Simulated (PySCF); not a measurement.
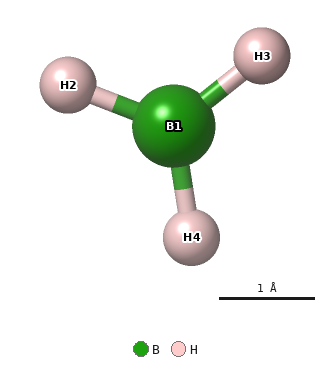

Figure 1. The structure (ball-and-stick view, seen on its broad side; atoms are numbered from 1 in the order of the input). Bond lengths as drawn: B–H 1.19 Å.

**Frequency calculation of BH₃**

BH₃, computed with RKS PBE0-D4/def2-TZVP, density fitting (PySCF 2.14.0).

The geometry comes from this level: PBE0-D4/def2-TZVP.

Input file:
```python
import json, numpy as np
from pyscf import gto, scf, dft, mp, cc
EV, BOHR = 27.211386245988, 0.529177210903
mol = gto.M(atom="""
B -0.442328 -0.970824 -0.117508
H 0.643164 -1.459359 -0.202766
H -1.004804 -0.591498 -1.099351
H -0.965407 -0.861615 0.949579
""", basis="def2-tzvp", charge=0, spin=0, max_memory=7225, verbose=0)
def mean_field(mol, dm=None):
    mf = dft.RKS(mol, xc="pbe0").density_fit()
    mf.conv_tol = 1e-9; mf.grids.level = 4
    mf.kernel(dm0=dm)
    if not mf.converged: mf = mf.newton().run(mf.mo_coeff, mf.mo_occ)
    assert mf.converged
    return mf
def d4(mol):
    from pyscf.dispersion.dftd4 import DFTD4Dispersion
    real = gto.M(atom=[(mol.atom_pure_symbol(i), mol.atom_coord(i)) for i in range(4)], unit='B', charge=mol.charge, spin=None, basis='def2-svp', verbose=0)
    r = DFTD4Dispersion(real, xc="pbe0", atm=True).get_dispersion(grad=True); return r["energy"], r["gradient"]
def energy_and_gradient(mol, dm=None):
    mf = mean_field(mol, dm); e, g = d4(mol)
    return mf, (mf.e_tot + e) * EV, (mf.nuc_grad_method().kernel()[:4] + g) * EV / BOHR
out = {}
from pyscf.hessian import thermo
mf = mean_field(mol); n = mol.natm; h = mf.Hessian().kernel(); x0 = mol.atom_coords()
for i in range(n):
    for a in range(3):
        g = []
        for s in (1, -1):
            x = x0.copy(); x[i, a] += s * 0.005; g.append(d4(mol.set_geom_(x, unit='B', inplace=False))[1])
        h[i, :, a, :] += (g[0] - g[1]) / 0.01
for i in range(n): h[i, i] -= h[i].sum(0)  # translational sum rule: the analytic Hessian lacks the grid's response
w = thermo.harmonic_analysis(mol, h, imaginary_freq=False)['freq_wavenumber']; r = w[w > 0] * 1.239842e-4; T = [298.15, 498.15, 698.15, 898.15]
print("Vibrations: " + " ".join(f"{a:.2f}" for a in w) + f" cm⁻¹, zero-point energy {r.sum() / 2:.6f} eV")
A = [r.sum() / 2 + 8.617333e-5 * t * np.log(1 - np.exp(-r / 8.617333e-5 / t)).sum() for t in T]
out.update(energy=(mf.e_tot + d4(mol)[0]) * EV, converged=True, hessian=(h.transpose(0, 2, 1, 3).reshape(3 * n, -1) * EV / BOHR**2).round(5).tolist(), temperatures=T, free_energy=A)
out['s2'] = mf.spin_square()[0]; out['nelec'] = mol.nelec
print(f"Total energy {out['energy']:.6f} eV, <S^2> {out['s2']:.4f}")
json.dump(out, open("out.json", "w"), default=float)
```

Command:
```bash
OMP_NUM_THREADS=4 python run.py
```

What the program printed:
```
Vibrations: 1147.14 1189.86 1189.88 2556.35 2696.54 2696.67 cm⁻¹, zero-point energy 0.711448 eV
Total energy -722.906480 eV, <S^2> 0.0000
```

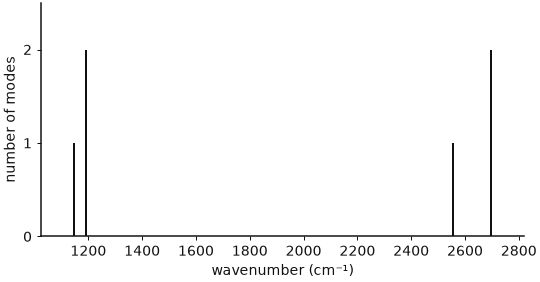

Figure 2. Harmonic vibrational wavenumbers from the force constants; neighbouring modes closer than 7 cm⁻¹ are counted in one stick. 6 modes from 1147 to 2697 cm⁻¹, none imaginary.

Key numbers:

- outcome: converged
- total energy: −722.9065 eV
- hardware: 4 threads of Intel Xeon, 163 GiB of memory available, shared host
- wall time: 4.8 s (CPU time 15 s)
- peak memory: 0.72 GiB
